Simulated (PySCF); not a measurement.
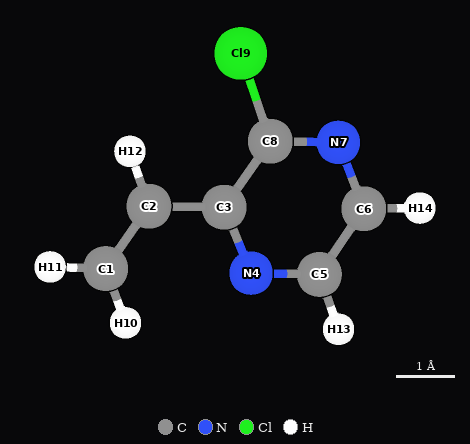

**Figure 1.** The input geometry (ball-and-stick view, seen at a tilt; atoms are numbered from 1 in the order of the input). Bond lengths as drawn: C–C 1.33 to 1.45 Å, C–Cl 1.72 Å, C–H 1.08 Å and C–N 1.31 to 1.33 Å.

## Run report: C$_{6}$H$_{5}$ClN$_{2}$, spin–spin coupling calculation

System: C$_{6}$H$_{5}$ClN$_{2}$, SMILES C=Cc1nccnc1Cl.
Method: PBE0/IGLO-II indirect spin-spin coupling, non-relativistic, IEF-PCM chloroform (PySCF 2.14.0).

The geometry comes from this level: GFN2-xTB. It belongs to a series of runs on one base structure; here: solvent chloroform; PBE0/IGLO-II. Figures and captions count atoms from 1; the log counts them from 0 in places.

### Input file
```
{"job": {"kind": "j", "xc": "PBE0", "basis": "IGLO-II", "solvent": "chloroform"}, "charge": 0, "multiplicity": 1}
C      2.442888    -0.845467     0.417483
C      1.708741     0.246835     0.237265
C      0.271178     0.200085     0.026770
N     -0.337169    -0.984351     0.013189
C     -1.642559    -1.034930    -0.179059
C     -2.392503     0.117058    -0.366959
N     -1.812560     1.308382    -0.357413
C     -0.512727     1.355495    -0.165022
Cl     0.177985     2.931500    -0.163218
H      1.985539    -1.820148     0.414116
H      3.506614    -0.794151     0.571336
H      2.151122     1.232229     0.238090
H     -2.086803    -2.019996    -0.181030
H     -3.460425     0.106988    -0.527714
```

The first line tells a small driver script what to run in PySCF; the rest is the geometry in Å.

Run as:
```bash
OMP_NUM_THREADS=1 python <driver script> task.json out
```

### Output
```
coarse grid: 13368 points
cycle   1  E = -800.7773956142  dE =  1.687e+00  |g| = 4.657e-01  |ddm| = 3.471e+00
cycle   2  E = -800.7301571079  dE =  4.724e-02  |g| = 6.468e-01  |ddm| = 8.960e-01
cycle   3  E = -800.8221648326  dE = -9.201e-02  |g| = 9.942e-02  |ddm| = 5.261e-01
cycle   4  E = -800.8238399654  dE = -1.675e-03  |g| = 5.621e-02  |ddm| = 1.136e-01
cycle   5  E = -800.8246188836  dE = -7.789e-04  |g| = 1.143e-02  |ddm| = 4.616e-02
cycle   6  E = -800.8246439263  dE = -2.504e-05  |g| = 4.157e-03  |ddm| = 1.021e-02
cycle   7  E = -800.8246474668  dE = -3.541e-06  |g| = 1.058e-03  |ddm| = 3.496e-03
final grid: 127840 points
cycle   8  E = -800.8217951816  dE = -8.977e-05  |g| = 6.798e-03  |ddm| = 3.011e-02
cycle   9  E = -800.8217951824  dE = -7.487e-10  |g| = 6.365e-03  |ddm| = 1.061e-02
cycle  10  E = -800.8218036761  dE = -8.494e-06  |g| = 1.844e-03  |ddm| = 6.297e-03
cycle  11  E = -800.8218043736  dE = -6.976e-07  |g| = 4.382e-04  |ddm| = 1.766e-03
cycle  12  E = -800.8218044139  dE = -4.029e-08  |g| = 1.337e-04  |ddm| = 3.990e-04
cycle  13  E = -800.8218044169  dE = -3.011e-09  |g| = 5.144e-05  |ddm| = 1.292e-04
cycle  14  E = -800.8218044175  dE = -5.516e-10  |g| = 9.100e-06  |ddm| = 4.167e-05
```

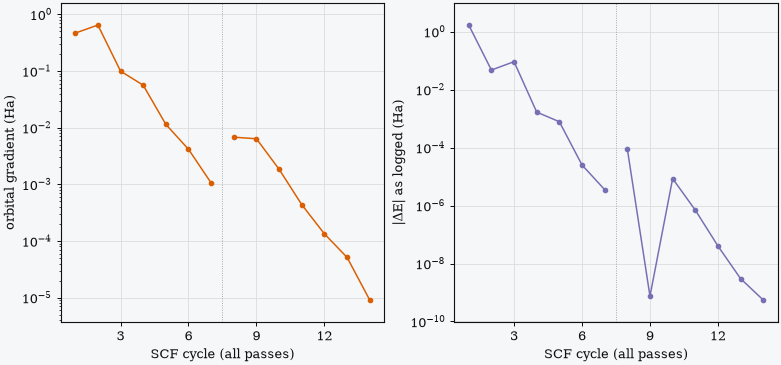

**Figure 2.** Convergence of the self-consistent field: orbital gradient and size of the energy change against the SCF cycle. The dotted line marks the change from a coarse to the final integration grid. The first 7 cycles use a coarse grid, the final grid takes over at cycle 8, and the field converges after 14 cycles in all.

```
converged SCF energy = -800.8218044175

Indirect spin-spin couplings (Hz)
  i      j    bonds     total        FC       PSO       DSO        SD
  0 C    9 H    1    149.231   148.822    -0.266     0.675         -
  0 C   10 H    1    151.561   151.152    -0.186     0.595         -
  0 C   11 H    2     -2.587    -0.925    -1.189    -0.472         -
  0 C   12 H    5      0.288     0.319     0.146    -0.178         -
  0 C   13 H    6     -0.886    -0.805     0.183    -0.264         -
  1 C    9 H    2     -6.141    -4.253    -1.486    -0.402         -
  1 C   10 H    2     -0.628     1.108    -1.279    -0.457         -
  1 C   11 H    1    149.854   148.943    -0.136     1.047         -
  1 C   12 H    4     -0.874    -0.850     0.295    -0.319         -
  1 C   13 H    5      1.571     1.613     0.289    -0.330         -
  2 C    9 H    3      8.124     8.260    -0.273     0.136         -
  2 C   10 H    3     12.510    12.536     0.346    -0.372         -
  2 C   11 H    2      2.784     3.212    -0.484     0.056         -
  2 C   12 H    3     10.517    10.711     0.330    -0.525         -
  2 C   13 H    4     -2.112    -2.140     0.442    -0.414         -
  3 N    9 H    4      0.682     0.682     0.212    -0.212         -
  3 N   10 H    4      0.178     0.250    -0.179     0.107         -
  3 N   11 H    3     -3.718    -3.918     0.031     0.169         -
  3 N   12 H    2    -10.156   -11.435     1.174     0.105         -
  3 N   13 H    3     -1.216    -1.206    -0.227     0.216         -
  4 C    9 H    5      0.733     0.699     0.127    -0.094         -
  4 C   10 H    5      0.694     0.724     0.266    -0.296         -
  4 C   11 H    4      1.039     1.082     0.322    -0.365         -
  4 C   12 H    1    171.930   171.549    -0.642     1.022         -
  4 C   13 H    2      9.589    10.589    -0.698    -0.302         -
  5 C    9 H    6     -0.857    -0.770     0.087    -0.173         -
  5 C   10 H    6     -0.820    -0.704     0.142    -0.258         -
  5 C   11 H    5      0.393     0.438     0.250    -0.295         -
  5 C   12 H    2     10.574    11.567    -0.703    -0.290         -
  5 C   13 H    1    175.002   174.650    -0.661     1.013         -
  6 N    9 H    5     -0.245    -0.291    -0.048     0.094         -
  6 N   10 H    5     -0.287    -0.328    -0.071     0.112         -
  6 N   11 H    4      0.337     0.307    -0.082     0.112         -
  6 N   12 H    3     -1.385    -1.386    -0.213     0.214         -
  6 N   13 H    2    -10.337   -11.529     1.093     0.099         -
  7 C    9 H    4     -1.256    -1.384     0.308    -0.180         -
  7 C   10 H    4     -0.583    -0.694     0.338    -0.226         -
  7 C   11 H    3      3.263     3.384    -0.403     0.282         -
  7 C   12 H    4     -2.041    -2.118     0.466    -0.389         -
  7 C   13 H    3     11.263    11.336     0.436    -0.509         -
  9 H   10 H    2     -3.382    -3.389     3.470    -3.463         -
  9 H   11 H    3     15.878    16.445     2.480    -3.047         -
  9 H   12 H    6     -0.249    -0.251     0.039    -0.037         -
  9 H   13 H    7      0.541     0.640     0.755    -0.853         -
 10 H   11 H    3     11.070    11.445     0.113    -0.488         -
 10 H   12 H    6     -0.350    -0.268     0.868    -0.951         -
 10 H   13 H    7      0.535     0.658     0.880    -1.004         -
 11 H   12 H    5      0.374     0.508     1.304    -1.437         -
 11 H   13 H    6     -0.529    -0.390     1.135    -1.274         -
 12 H   13 H    3      2.572     2.742     0.390    -0.560         -
```

### Summary

| quantity | value |
| --- | --- |
| outcome | converged |
| total energy | −800.821804 hartree |
| HOMO | −7.14 eV |
| LUMO | −2.00 eV |
| dipole moment | 1.78 D |
| hardware | 1 CPU thread, shared host |
| wall time | 48 s |
| peak memory | 1.1 GiB |

Settings chosen away from the usual ones: solvent chloroform; PBE0/IGLO-II.

Hardware used: one thread of Intel Xeon Platinum 8488C. The machine was shared with other jobs.
